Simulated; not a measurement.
## Stack of H-SiSi-Cl chair under HfGe2As4, shifted by a third of the diagonal in a perpendicular field

What dipole does a perpendicular field induce in the stack of H-SiSi-Cl chair under HfGe2As4, shifted by a third of the diagonal? A positive field points along +c.

Program: an electronic-structure code. Level of theory: plane-wave DFT, PBE-D3(BJ), built-in PAW, in the first sound run; inputs show where later runs differ. Results are calculated unless marked as measured.

## Step 1: Set-up

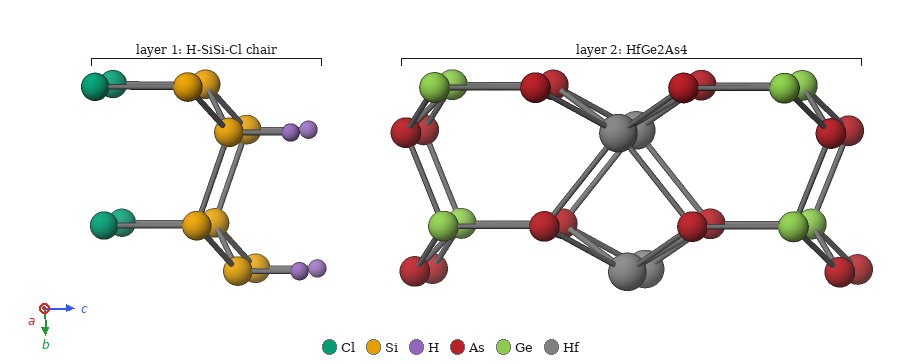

The cell as given, from the side, with the c axis across the page (chlorine teal, silicon orange, hydrogen purple, arsenic red, germanium green, hafnium grey). 2×2×1 cells are drawn.

The cell holds 11 atoms: 1 Cl, 2 Si, 1 H, 4 As, 2 Ge and 1 Hf. Its edges and angles: a = 3.697 Å, b = 3.697 Å, c = 64.410 Å, α = 90.0°, β = 90.0°, γ = 120.0°. Regions: layer 1: H-SiSi-Cl chair, 4 atoms (1 Cl, 2 Si and 1 H); layer 2: HfGe2As4, 7 atoms (4 As, 2 Ge and 1 Hf). Vacuum lies along c.

## Step 2: Relaxation

The starting cell is a guess, so the in-plane lattice and the atoms are relaxed first, with the slab cut off from its images along the normal.

The input, input.yaml:

```yaml
crystal:
  lattice:
    - [3.6965, 0.0, 0.0]
    - [-1.84825, 3.2012629051, 0.0]
    - [0.0, 0.0, 64.4103425563]
  atoms:
    - { symbol: Cl, position: [0.6666666667, 0.3333333333, 0.3702821481] }
    - { symbol: Si, position: [0.6666666667, 0.3333333333, 0.4033513713] }
    - { symbol: Si, position: [0.3333333333, 0.6666666667, 0.4148402095] }
    - { symbol: H, position: [0.3333333333, 0.6666666667, 0.4368863583] }
    - { symbol: As, position: [0.3333333333, 0.6666666667, 0.4780288192] }
    - { symbol: Ge, position: [0.6666666667, 0.3333333333, 0.4914272676] }
    - { symbol: As, position: [0.6666666667, 0.3333333333, 0.5274463277] }
    - { symbol: Hf, position: [0.3333333333, 0.6666666667, 0.5538733356] }
    - { symbol: As, position: [0.6666666667, 0.3333333333, 0.5803003435] }
    - { symbol: Ge, position: [0.6666666667, 0.3333333333, 0.6163194036] }
    - { symbol: As, position: [0.3333333333, 0.6666666667, 0.6297178519] }
  periodic: [true, true, false]
kpoints:
  mp_grid: { grid: [12, 12, 1] }
hamiltonian:
  xc: pbe
  dispersion: d3bj
scf:
  occupations: { method: fermi_dirac, width: 0.05 }
  convergence: { dr2_threshold: 1.0e-09 }
relax:
  f_tol: 0.004
  max_steps: 90
  cell: {}
output:
  write_potential: true
  write_density: true
  volumetric_format: npy
```

The run is started by

```
$ dft run input.yaml --threads 4 --pin off --max-ram 12288MiB --backend cpu --events-out ev --progress --plain --runs-dir out
```

Numbers of over 12 decimals in the logs are rounded to 6 here.

Log:

```text
Warning: relax.cell: scf.convergence.dr2_threshold = 1e-9 eV is looser than the 1.54182033626e-10 eV advised for a relaxation that steers and ends on the stress (1e-10 eV for each atom of the cell: 11, times the square of relax.cell.stress_2d_tol = 0.05 N/m over 26.7 Å (the atoms' height at the walk's start and 5 Å past either face), 1.872e-2 GPa, over a crystal's default 0.05). What an SCF threshold leaves in a stress goes as its square root, and in the free energy as the threshold itself, and one threshold admits the most on a small cell: [figures from the program's tests cut] Set scf.convergence.dr2_threshold to 1.54182033626e-10 eV or tighter. [rest of the remark cut]
Engine: dft, x86_64-unknown-linux-gnu
Pseudopotentials: kind: paw
Pseudopotential: Cl, paw, valence charge 7, recommended cutoff 420 eV (normal), Cl.paw
Pseudopotential: Si, paw, valence charge 4, recommended cutoff 420 eV (normal), Si.paw
Pseudopotential: H, paw, valence charge 1, recommended cutoff 420 eV (normal), H.paw
Pseudopotential: As, paw, valence charge 15, recommended cutoff 420 eV (normal), As.paw
Pseudopotential: Ge, paw, valence charge 14, recommended cutoff 420 eV (normal), Ge.paw
Pseudopotential: Hf, paw, valence charge 26, recommended cutoff 420 eV (normal), Hf.paw
Functional definition: PBE
  parameter kappa = 0.804
  parameter beta = 0.066725
  exchange = pbe_x(kappa = kappa, mu = beta*pi^2/3)
  correlation = pbe_c(beta = beta)
Crystal: 11 atoms, lattice volume = 762.198 Å³
Basis set: ecut = 420 eV, 14939 PW (Γ), exchange–correlation on 50×50×864 points (8 copies of the dense FFT grid, shifted against one another)
Bands: 78, of which v1, the nominal top of the filled ones, is band 65 counted from 1 (64 counted from 0)
Symmetry: 6 space group operations
Space group: P3m1 (ITA 156), of the structure as read, at distance tolerance 9.1e-5 Å
k-points: 19 of 144 (time reversal used)
Non-local potential: Cl, projectors of the file, l = 0: 2, l = 1: 2, l = 2: 2
Non-local potential: Si, projectors of the file, l = 0: 2, l = 1: 2, l = 2: 2
Non-local potential: H, projectors of the file, l = 0: 2, l = 1: 1
Non-local potential: As, projectors of the file, l = 0: 2, l = 1: 2, l = 2: 3, l = 3: 1
Non-local potential: Ge, projectors of the file, l = 0: 2, l = 1: 2, l = 2: 3, l = 3: 1
Non-local potential: Hf, projectors of the file, l = 0: 3, l = 1: 2, l = 2: 2, l = 3: 3
PAW form: soft (Blöchl's): semilocal exchange-correlation on the pseudo side does not see the compensation charge
PAW one-centre angular grid: Cl, 110 points (default); XC on 64 Gauss nodes
PAW one-centre angular grid: Si, 110 points (default); XC on 64 Gauss nodes
PAW one-centre angular grid: H, 110 points (default); XC on 64 Gauss nodes
PAW one-centre angular grid: As, 590 points (default); XC on 64 Gauss nodes
PAW one-centre angular grid: Ge, 590 points (default); XC on 64 Gauss nodes
PAW one-centre angular grid: Hf, 590 points (default); XC on 64 Gauss nodes
Initial density: superposition of atomic densities (neutral atoms: chi_scale 0, normalization atom), corrected by the library's trained network
Initial wavefunctions: pseudopotential atomic-orbital guess
Functional: x = pbe(κ = 0.804, μ = 0.219515), c = pbe(β = 0.066725)
SCF iter   1: F=—  HF=-46106.783751 eV  |F-HF|=—  |Δ(HF+E_count)|=         —  Δρ=2.05e-3  dr2=7.30e-1  ethr=1.77e-3  ⟨swp⟩=10.5  Hψ=7956  notcnv=0  defer=43
preconditioner: auto → LDOS  [metal: Δε(μ)=0.082 eV  Ē_g=10.317 eV  σ=0.050 eV  W_gap=0.38  n_scr=106 (ndim 8)  ℏωp=10.6 eV  f_vac=0.694  D(μ)=2.02/eV (n_scr^D=14)  β→1.0]
SCF iter   2: F=—  HF=-46106.779129 eV  |F-HF|=—  |Δ(HF+E_count)|=   4.62e-3  Δρ=1.51e-3  dr2=1.57e-1  ethr=5.62e-4  ⟨swp⟩=3.8  Hψ=2256  notcnv=0  defer=98
SCF iter   3: F=—  HF=-46106.760541 eV  |F-HF|=—  |Δ(HF+E_count)|=   1.86e-2  Δρ=3.45e-4  dr2=8.14e-3  ethr=1.21e-4  ⟨swp⟩=3.6  Hψ=2357  notcnv=0  defer=99
SCF iter   4: F=—  HF=-46106.759927 eV  |F-HF|=—  |Δ(HF+E_count)|=   6.14e-4  Δρ=1.90e-4  dr2=1.64e-3  ethr=6.26e-6  ⟨swp⟩=3.3  Hψ=2668  notcnv=0  defer=89
SCF iter   5: F=—  HF=-46106.759711 eV  |F-HF|=—  |Δ(HF+E_count)|=   2.16e-4  Δρ=8.40e-5  dr2=1.45e-4  ethr=1.26e-6  ⟨swp⟩=3.1  Hψ=2209  notcnv=0  defer=89
SCF iter   6: F=—  HF=-46106.759758 eV  |F-HF|=—  |Δ(HF+E_count)|=   4.63e-5  Δρ=4.55e-5  dr2=8.35e-5  ethr=1.12e-7  ⟨swp⟩=3.5  Hψ=2632  notcnv=0  defer=88
SCF iter   7: F=—  HF=-46106.759900 eV  |F-HF|=—  |Δ(HF+E_count)|=   1.42e-4  Δρ=1.30e-5  dr2=4.56e-6  ethr=6.43e-8  ⟨swp⟩=3.0  Hψ=2171  notcnv=0  defer=88
SCF iter   8: F=—  HF=-46106.760094 eV  |F-HF|=—  |Δ(HF+E_count)|=   1.94e-4  Δρ=4.96e-6  dr2=6.42e-7  ethr=3.51e-9  ⟨swp⟩=3.7  Hψ=2822  notcnv=0  defer=88
SCF iter   9: F=—  HF=-46106.760094 eV  |F-HF|=—  |Δ(HF+E_count)|=   1.83e-7  Δρ=2.02e-6  dr2=5.96e-8  ethr=4.94e-10  ⟨swp⟩=3.0  Hψ=2245  notcnv=0  defer=88
SCF iter  10: F=—  HF=-46106.760094 eV  |F-HF|=—  |Δ(HF+E_count)|=   5.97e-8  Δρ=6.99e-7  dr2=6.66e-9  ethr=4.58e-11  ⟨swp⟩=3.3  Hψ=2812  notcnv=0  defer=88
SCF iter  11: F=-46106.760094 eV  HF=-46106.760094 eV  |F-HF|=5.34e-9  |Δ(HF+E_count)|=   9.81e-9  Δρ=2.32e-7  dr2=6.28e-10  ethr=1.00e-12  ⟨swp⟩=12.1  Hψ=11274  notcnv=0
SCF 1 converged in 11 iterations: F = -46106.760094 eV  dr2 = 6.28e-10
  greatest PAW one-centre occupation: 0.999 electrons in one spin orbital (limit 2), on the As atom at site 10 (counted from 0), in its partial waves of l = 2
relax step   1: F+E_penalty+E_count = -46106.76009448 eV  Δ(F+E_penalty+E_count) = +0.000e0 eV  max|allowed force component| = 2.998e0 eV/Å  Δτ_max = 0.0000 Å  P = +15.141 N/m  Ω = 762.198 Å³  fix = [c, alpha, beta]  reactions: c +0.000 N/m  (11 SCF iters, accepted)
Crystal: 11 atoms, lattice volume = 773.677 Å³
Basis set: ecut = 420 eV, 15179 PW (Γ), exchange–correlation on 50×50×864 points (8 copies of the dense FFT grid, shifted against one another)
Initial density: handed on by an earlier stage of this run
Initial wavefunctions: those handed on with the density
iter 1 solved again at ethr=9.98e-4 eV; its pass at ethr=3.10e-3 eV (dr2=1.30e0 eV) is discarded
SCF iter   1: F=—  HF=-46108.142124 eV  |F-HF|=—  |Δ(HF+E_count)|=         —  Δρ=5.96e-3  dr2=1.30e0  ethr=9.98e-4  ⟨swp⟩=4.4  Hψ=7865  notcnv=0  defer=3
preconditioner: auto → LDOS  [insulator: Δε(μ)=0.139 eV  Ē_g=10.190 eV  σ=0.050 eV  W_gap=0.60  n_scr=106 (ndim 8)  ℏωp=10.5 eV  f_vac=0.691  D(μ)=1.63/eV (n_scr^D=12)  ε∞_Penn≈2.1  β→1.0]
SCF iter   2: F=—  HF=-46108.092181 eV  |F-HF|=—  |Δ(HF+E_count)|=   4.99e-2  Δρ=3.26e-3  dr2=2.48e-1  ethr=9.98e-4  ⟨swp⟩=5.7  Hψ=3528  notcnv=0  defer=23
[...]
relax step   6: F+E_penalty+E_count = -46108.32161962 eV  Δ(F+E_penalty+E_count) = -2.597e-4 eV  max|allowed force component| = 6.024e-3 eV/Å  Δτ_max = 0.0070 Å  P = -0.011 N/m  Ω = 819.331 Å³  energy of the carried Pulay correction = -3.558e-3 eV  fix = [c, alpha, beta]  reactions: c -0.000 N/m  (9 SCF iters, accepted)
[...]
relax step   7: F+E_penalty+E_count = -46108.32162419 eV  Δ(F+E_penalty+E_count) = -4.564e-6 eV  max|allowed force component| = 1.910e-3 eV/Å  Δτ_max = 0.0014 Å  P = -0.002 N/m  Ω = 819.303 Å³  energy of the carried Pulay correction = -3.557e-3 eV  fix = [c, alpha, beta]  reactions: c -0.000 N/m  (7 SCF iters, accepted)
Basis set: ecut = 420 eV, 15971 PW (Γ), exchange–correlation on 54×54×864 points (8 copies of the dense FFT grid, shifted against one another)
Initial wavefunctions: pseudopotential atomic-orbital guess (no wavefunctions were taken with the density)
iter 1 solved again at ethr=7.48e-7 eV; its pass at ethr=3.10e-3 eV (dr2=9.72e-4 eV) is discarded
SCF iter   1: F=—  HF=-46108.284986 eV  |F-HF|=—  |Δ(HF+E_count)|=         —  Δρ=4.45e-4  dr2=6.02e-5  ethr=7.48e-7  ⟨swp⟩=6.6  Hψ=13352  notcnv=0
preconditioner: auto → LDOS  [metal: Δε(μ)=0.088 eV  Ē_g=10.028 eV  σ=0.050 eV  W_gap=0.41  n_scr=118 (ndim 8)  ℏωp=10.2 eV  f_vac=0.688  D(μ)=1.10/eV (n_scr^D=10)  β→1.0]
SCF iter   2: F=—  HF=-46108.326060 eV  |F-HF|=—  |Δ(HF+E_count)|=   4.11e-2  Δρ=4.23e-5  dr2=1.40e-4  ethr=4.63e-8  ⟨swp⟩=4.2  Hψ=3661  notcnv=0  defer=1
SCF iter   3: F=—  HF=-46108.326049 eV  |F-HF|=—  |Δ(HF+E_count)|=   1.10e-5  Δρ=3.48e-5  dr2=6.43e-5  ethr=4.63e-8  ⟨swp⟩=3.0  Hψ=2935  notcnv=0  defer=2
SCF iter   4: F=—  HF=-46108.326028 eV  |F-HF|=—  |Δ(HF+E_count)|=   2.13e-5  Δρ=8.83e-6  dr2=1.33e-6  ethr=4.63e-8  ⟨swp⟩=2.8  Hψ=2020  notcnv=0  defer=2
SCF iter   5: F=—  HF=-46108.326233 eV  |F-HF|=—  |Δ(HF+E_count)|=   2.05e-4  Δρ=6.80e-6  dr2=1.82e-6  ethr=1.03e-9  ⟨swp⟩=4.0  Hψ=3746  notcnv=0  defer=2
SCF iter   6: F=—  HF=-46108.326235 eV  |F-HF|=—  |Δ(HF+E_count)|=   2.06e-6  Δρ=2.00e-6  dr2=1.55e-7  ethr=1.03e-9  ⟨swp⟩=2.6  Hψ=2398  notcnv=0  defer=2
SCF iter   7: F=—  HF=-46108.326235 eV  |F-HF|=—  |Δ(HF+E_count)|=   3.60e-7  Δρ=7.68e-7  dr2=2.66e-8  ethr=1.19e-10  ⟨swp⟩=3.1  Hψ=3000  notcnv=0  defer=2
SCF iter   8: F=—  HF=-46108.326235 eV  |F-HF|=—  |Δ(HF+E_count)|=   3.03e-9  Δρ=2.35e-7  dr2=2.14e-9  ethr=2.05e-11  ⟨swp⟩=3.0  Hψ=2244  notcnv=0  defer=2
SCF iter   9: F=-46108.326235 eV  HF=-46108.326235 eV  |F-HF|=5.57e-9  |Δ(HF+E_count)|=   1.85e-8  Δρ=7.28e-8  dr2=4.49e-11  ethr=1.00e-12  ⟨swp⟩=17.3  Hψ=12122  notcnv=0
SCF 8 converged in 9 iterations: F = -46108.326235 eV  dr2 = 4.49e-11
relax step   8: F+E_penalty+E_count = -46108.32623510 eV  Δ(F+E_penalty+E_count) = -4.611e-3 eV  max|allowed force component| = 2.465e-3 eV/Å  Δτ_max = 0.0000 Å  P = +0.046 N/m  Ω = 819.303 Å³  fix = [c, alpha, beta]  reactions: c +0.000 N/m  stress off target by 4.57e-2 N/m on what of the cell is left free  SCF on the basis re-selected at this cell (its energy is not comparable with the rows above)  (9 SCF iters)
basis re-selected at this cell: Δ(F+E_penalty+E_count) = -4.611e-3 eV, ΔP = +0.047 N/m vs the last step (what re-selecting the basis moved, of the pressure what is left beyond the Pulay correction that the steps carried, after the strain that the cell walked since its last selection, with what the two solves' SCF thresholds leave and, on support functions, any second-order correction that the steps lacked; it is no measure of the basis error at this ecutwfc). The dense FFT grid was sized anew with the basis: this SCF ran on 27×27×432 points, the steps before it on 25×25×432, so part of this shift can come from that change (see relax.cell in the input reference). [rest of the remark cut]
WARN: The output density's exchange-correlation potential varies sharply where the density is thin. Do not read a vacuum level from v_tot or v_xc, or from such a field of the output density. On a cell that repeats whose density bears no net charge and no dipole along the vacuum's axis use v_es (v_loc + v_h of the components); under efield.dipole_correction with no amplitude use v_es + v_field, which holds any externa [...]
SCF converged after 9 iterations
Free energy (F): -46108.326235 eV
Harris-Foulkes:  -46108.326235 eV  (|F-HF|=5.57e-9)
Internal energy: -46108.317016 eV  (E = F + TS)
E sigma→0 (E₀):  -46108.321626 eV
Entropy (-TS):   -0.009219 eV (-0.838 meV/atom)
Fermi energy:    -5.422671 eV
--- Per-component energies (eV) ---
  E_band       = -3325.946041
  E_kinetic    = 1312.760430
  E_local      = -1310830.314414  (includes V_loc(G=0)·N_el)
  E_nonlocal   = -3007.934691
  E_hartree    = 654205.795312
  E_xc         = -993.194027
  E_vxc        = -937.563323  (∫ρ·V_xc dr)
  E_paw        = -19992.340255  (= ΣΔE_a)
  E_vpaw       = 1725.516898  (= ΣTr[D̂ρ^β])
  E_aug_tail   = -0.000504  (compensation charges beyond the density's cutoff)
  E_ewald      = 633199.731085
  E_disp       = -2.819952  (pairwise vdW)
  E_smearing   = -0.009219  (= −TS)
  E_closure    = -0.000000  (closes the sum)
  Σ components = -46108.326235   (vs F -46108.326235, Δ=0.00e0)
--- Forces (eV/Å), atoms counted from 1 ---
  atom   1  Cl     0.00000000     0.00000000     0.00056604
  atom   2  Si    -0.00000000    -0.00000000    -0.00006103
  atom   3  Si     0.00000000     0.00000000     0.00092390
  atom   4  H      0.00000000     0.00000000    -0.00129252
  atom   5  As     0.00000000    -0.00000000     0.00037466
  atom   6  Ge     0.00000000     0.00000000    -0.00149664
  atom   7  As     0.00000000     0.00000000     0.00246499
  atom   8  Hf     0.00000000     0.00000000    -0.00060861
  atom   9  As     0.00000000     0.00000000    -0.00095205
  atom  10  Ge    -0.00000000     0.00000000     0.00036661
  atom  11  As     0.00000000     0.00000000    -0.00028901
  max |Σ_I F_I| component: 3.65e-6 eV/Å
--- 2D stress c σ (N/m, compression-positive) ---
        0.045743       0.000000      -0.000000
        0.000000       0.045743      -0.000000
       -0.000000      -0.000000       0.000000
  P = ½ c Tr σ = 0.0457 N/m
--- Band table (eV; the first three rows and the last of 19) ---
  k-point 0: bands = [... 61 lower, -5.4617, -5.4617, -5.3741, -5.3741, -4.8161, -4.3796, -3.7297, -3.5406, ... 9 higher]
  k-point 1: bands = [... 61 lower, -5.9944, -5.5964, -5.5685, -5.4993, -4.5057, -3.7249, -3.4672, -3.1985, ... 9 higher]
  k-point 2: bands = [... 61 lower, -6.2572, -5.9871, -5.8935, -5.8001, -4.5502, -3.4542, -3.4178, -2.9972, ... 9 higher]
  k-point 18: bands = [... 61 lower, -7.9118, -7.5823, -6.8641, -6.0351, -4.0601, -3.9922, -3.1593, -2.8207, ... 9 higher]
  the weakly bound empty levels are not read free of the cell's end (no_gap_told)
--- Relaxed structure (7 steps of the walk, 7 accepted, 1 SCFs on fresh bases) ---
  F+E_penalty+E_count = -46108.32623510 eV   max|allowed force component| = 2.465e-3 eV/Å   (the final SCF, on the basis selected at the relaxed cell)
  cell:  # Å, volume = 819.3035 Å³
    - [3.832475, 0.0, 0]
    - [-1.916237, 3.319020, 0]
    - [0, 0, 64.4103425563]
  atoms:
    - { symbol: Cl, position: [0.666667, 0.333333, 0.365270] }
    - { symbol: Si, position: [0.666667, 0.333333, 0.397391] }
    - { symbol: Si, position: [0.333333, 0.666667, 0.409075] }
    - { symbol: H, position: [0.333333, 0.666667, 0.432426] }
    - { symbol: As, position: [0.333333, 0.666667, 0.478224] }
    - { symbol: Ge, position: [0.666667, 0.333333, 0.495613] }
    - { symbol: As, position: [0.666667, 0.333333, 0.533244] }
    - { symbol: Hf, position: [0.333333, 0.666667, 0.556902] }
    - { symbol: As, position: [0.666667, 0.333333, 0.580539] }
    - { symbol: Ge, position: [0.666667, 0.333333, 0.618198] }
    - { symbol: As, position: [0.333333, 0.666667, 0.635592] }
```

Elapsed: 4 min, on 4 threads of Intel Xeon Platinum 8375C at 2.90GHz (Ice Lake), shared host; peak memory 2.3 GiB; 16 min of CPU time.

Step by step:

| step | energy less that of the first step (eV) | largest force component (eV/Å) | volume (Å³) |
| --- | --- | --- | --- |
| 1 | 0.0000 | 2.9975 | 762.20 |
| 2 | -1.2641 | 0.6031 | 773.68 |
| 3 | -1.5283 | 0.2480 | 807.53 |
| 4 | -1.5586 | 0.0638 | 817.73 |
| 5 | -1.5613 | 0.0371 | 819.25 |
| 6 | -1.5615 | 0.0060 | 819.33 |
| 7 | -1.5615 | 0.0019 | 819.30 |
| 8* | -1.5661 | 0.0025 | 819.30 |

Relaxation steps marked * repeat the geometry before them on a plane-wave basis chosen anew for their cell, so energy and pressure can jump there.

The run keeps the 6 symmetry operations that it works with, so distortions that break them were not tested.

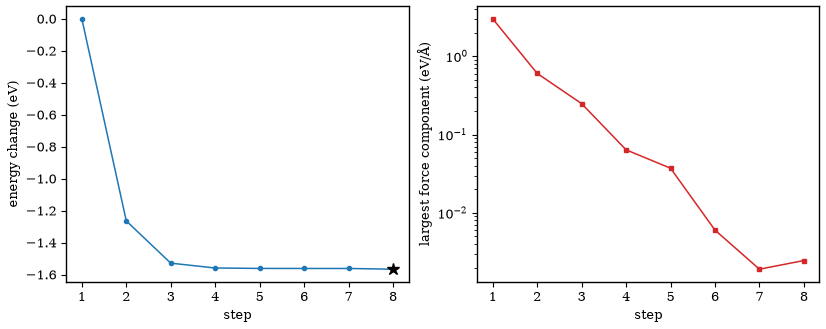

Energy and largest force along the relaxation. Stars mark steps on a basis chosen anew.

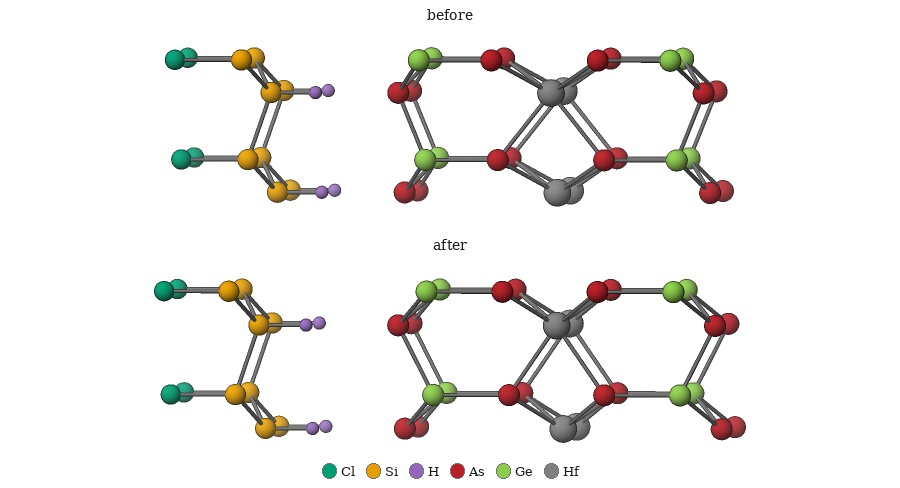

Before and after, at one scale.

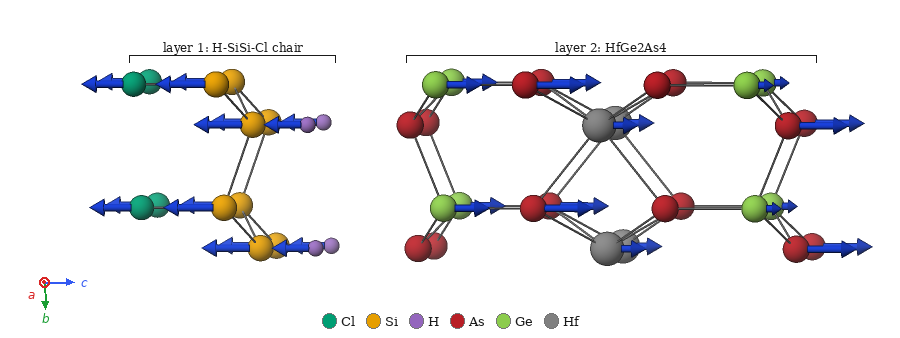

Displacements in the relaxation, exaggerated, measured against the changing cell; the longest in the cell stands for 0.38 Å. 2×2×1 cells are drawn.

| cell as run | before | after | change |
| --- | --- | --- | --- |
| a (Å) | 3.697 | 3.832 | +3.7 % |
| b (Å) | 3.697 | 3.832 | +3.7 % |

The atoms that moved most (Å, along periodic axes as changes of fractional coordinates times the final cell, across vacuum about the mean position):

| atom | dx | dy | dz | length |
| --- | --- | --- | --- | --- |
| Si2 | 0.000 | 0.000 | -0.384 | 0.384 |
| As11 | 0.000 | 0.000 | 0.378 | 0.378 |
| As7 | 0.000 | 0.000 | 0.373 | 0.373 |
| Si3 | 0.000 | 0.000 | -0.371 | 0.371 |
| Cl1 | 0.000 | 0.000 | -0.323 | 0.323 |
| H4 | 0.000 | 0.000 | -0.287 | 0.287 |
| Ge6 | 0.000 | 0.000 | 0.270 | 0.270 |
| Hf8 | 0.000 | 0.000 | 0.195 | 0.195 |

Numbers from this step:

```yaml
energy_at_zero_smearing: -46108.3216 eV
```

The lattice constant a goes from 3.697 to 3.832 Å.

[end of part 1 of 3]

[Logs are printed without paths, hosts, clocks, repeated set-up lines and the standing remarks that a program may print on its own settings, such as how far it seeks lower states.]

[Hosts, paths, dates, database ids (printed as entryN), source tags and the programs' standing remarks are cut or masked in the printed files.]

[Maps of the electrostatic potential energy from the program leave out the sawtooth potential of an applied field or a dipole correction, so their vacuum need not be flat; planar profiles and work functions include it.]
